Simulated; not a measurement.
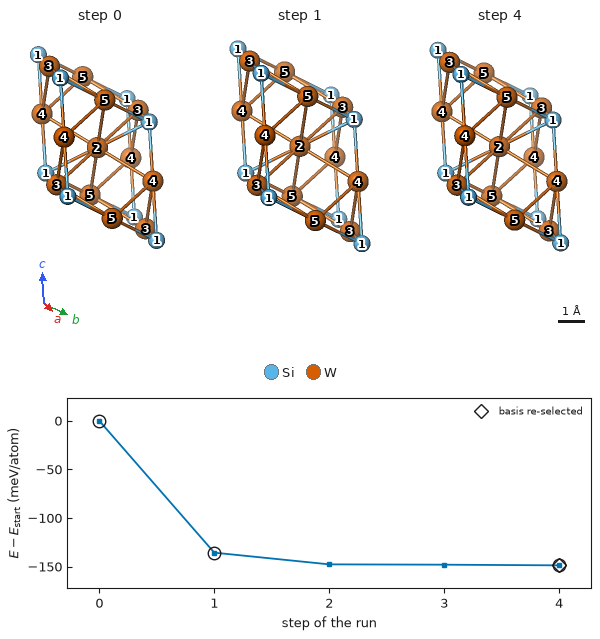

Frames of a relaxation of crystalline SiW4 (a generated structure, set up in Im-3m) (coarse preliminary run), marked on the history of the run. Style: ball-and-stick. Shown: the cell of the calculation, slightly off an axis.

Level of theory: DFT PBE, scalar-relativistic, plane waves, PAW. Settings: plane-wave cutoff 420 eV; k-point mesh 4 × 4 × 4; occupations gaussian; smearing width 0.1 eV; no spin polarisation; cell and atoms relaxed; force threshold 0.04 eV/Å; at most 70 steps.

Q: Describe the path.

A: The atoms keep their places relative to the cell (all moves are under 0.005 Å). Cell: a = b = c 4.722 → 4.898 Å (+3.7 %). Volume +11.6 %. Near-neighbour distances that change, for instance: W2–W3 2.726 → 2.828 Å, Si1–W2 2.361 → 2.449 Å. The space group stays Im-3m (No. 229). The energy falls by 149 meV per atom in 3 accepted moves (4 points after the start). All forces vanish by symmetry, so only the cell relaxes. Pressure: 27.72 GPa at the start and 0.05 GPa at the end. The SCF was repeated once at an unchanged geometry on a basis and grid sized afresh for the cell, which shifted the energy by 0.7 meV per atom at most. Energy changes below include the shifts from bases selected anew. From step 0 to 1: volume +15.3 %, energy −136 meV per atom. From step 1 to 4: volume −3.3 %, energy −13.1 meV per atom.

```csv
step,"E − E(0), meV/atom","pressure, GPa","volume, Å³/atom",note
0,0.00,27.72,16.211,
1,-135.56,-6.25,18.700,
2,-147.60,-1.03,18.186,
3,-147.93,0.05,18.088,
4,-148.61,0.05,18.088,"same geometry, new basis"
```

The PBE cell relaxation behind this (5 atoms in its input) took 9 s of wall time on one thread of Arm Neoverse V1, with a peak memory of 0.34 GiB. Launch command: `dft run input.yaml --threads 1 --pin off --max-ram 2560MiB --backend cpu --events-out ev --progress --plain --runs-dir out`. The host was shared, so the time is rough. The program was a development build.
